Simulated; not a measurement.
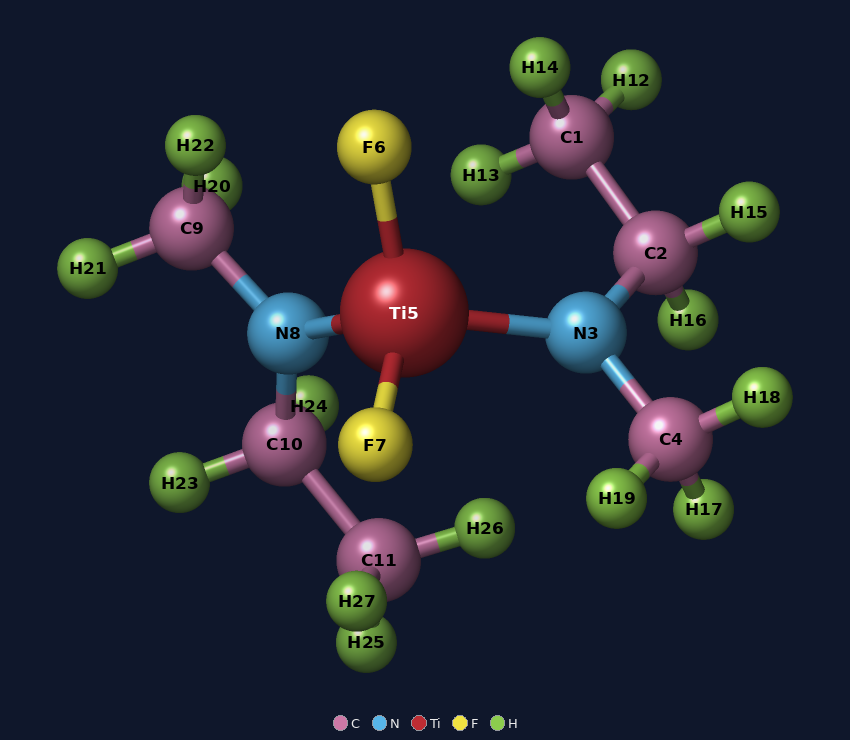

Numbered structure. The species is neutral and a spin singlet. Computed geometry: PBE0-D4/def2-TZVP optimisation. No frequency run is at hand to confirm it as a minimum.

List the bonds and their lengths. Leave out bonds to hydrogen.

```json
{"bond": "C1–C2", "length (Å)": "1.515"}
{"bond": "C2–N3", "length (Å)": "1.446"}
{"bond": "N3–C4", "length (Å)": "1.446"}
{"bond": "N3–Ti5", "length (Å)": "1.882"}
{"bond": "Ti5–F6", "length (Å)": "1.780"}
{"bond": "Ti5–F7", "length (Å)": "1.780"}
{"bond": "Ti5–N8", "length (Å)": "1.883"}
{"bond": "N8–C9", "length (Å)": "1.447"}
{"bond": "N8–C10", "length (Å)": "1.446"}
{"bond": "C10–C11", "length (Å)": "1.514"}
```

Run time: the PBE0-D4/def2-TZVP relaxation behind this (27 atoms in its input) took 51 s of wall time on one NVIDIA H100 GPU, with 11 threads of AMD EPYC 7R13. The host was shared with other jobs. The program was a development build.
